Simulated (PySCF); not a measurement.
C₂H₁₂O₃Si₄ (SMILES C=C[Si](O[SiH3])(O[SiH3])O[SiH3])

```xyz
21

Si   -1.3204   -1.6779   -1.8522
O    -0.4827   -0.2845   -1.5276
Si    0.4053    0.5256   -0.3994
O    -0.5777    0.9811    0.8431
Si   -1.7503    0.4509    1.8895
O     1.5628   -0.4991    0.1725
Si    1.8358   -1.8892    1.0334
C     1.1755    2.0246   -1.1367
C     0.9087    3.2559   -0.6886
H    -2.2479   -1.4222   -2.9892
H    -2.1089   -2.0925   -0.6504
H    -0.3770   -2.7768   -2.2140
H    -1.3958   -0.9061    2.4083
H    -3.0696    0.3745    1.1953
H    -1.8375    1.4105    3.0254
H     3.1764   -2.4234    0.6647
H     1.7944   -1.6072    2.4985
H     0.7888   -2.9069    0.7071
H     1.8766    1.9025   -1.9716
H     0.2149    3.4167    0.1435
H     1.3659    4.1493   -1.1280
```

Geometry: PBE0-D3(BJ)/def2-SVP.

These are results of PBE0/pcSseg-1, SCF density, gas phase, non-relativistic in PySCF, not measurements.

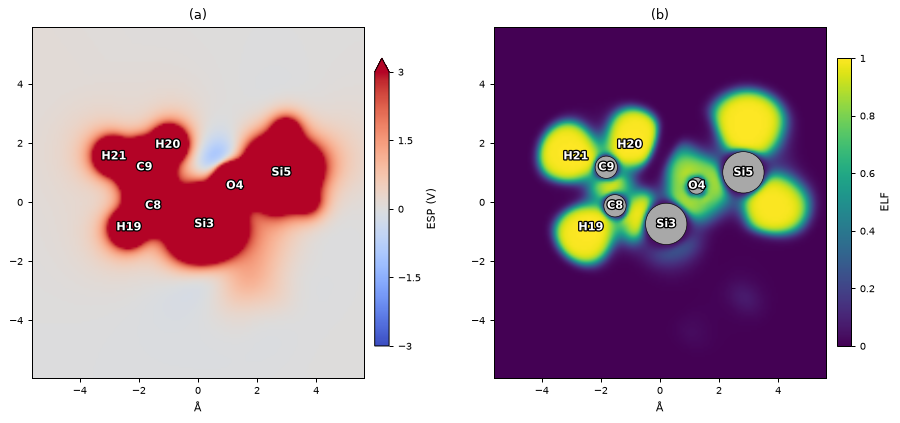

Figure 1. (a) molecular electrostatic potential; (b) electron localisation function on the plane of atoms C9, C8 and H19. Grey discs cover the atomic cores in the ELF map.

Interpret the plot.

Answer. The section cuts through Si, O, C and H sites.
C–C (1.34 Å): the ELF peaks at about 0.95 between the atoms (a short, multiple covalent bond).
Si–O (1.65 Å): the ELF peaks at about 0.85 between the atoms (a shared but strongly polarised pair).
C–Si (1.84 Å): the ELF peaks at about 1 between the atoms; a covalent bond.
C–H (1.10 Å): the ELF climbs to about 1 towards the hydrogen, as it does in any bond to H; a covalent bond by its length.
The ELF also peaks beside O4, away from the bonds: lone-pair regions.
In this plane, outside the dense part of the molecule, the potential is most negative (−0.9 V) near O4.

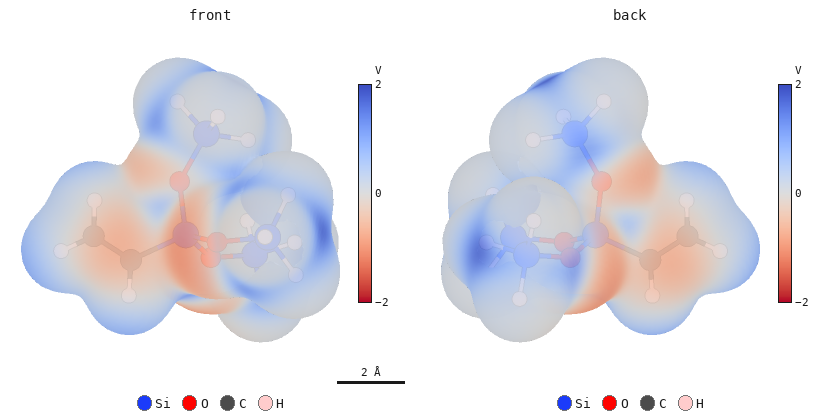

Figure 2. The molecular electrostatic potential painted on the density surface at 0.002 e/bohr³, seen from the front and from behind; red is negative and blue positive.

Where is the surface potential most negative and most positive?

Answer. The most negative region (about −1.0 V) lies over O2 and O6, the most positive (about +1.6 V) over Si1, Si3, Si5 and Si7.

The PBE0/pcSseg-1 NMR shielding run behind this (21 atoms in its input) took 73 s of wall time on one thread of AMD EPYC 7R43, with a peak memory of 1.5 GiB. The host was shared, so the time is rough.
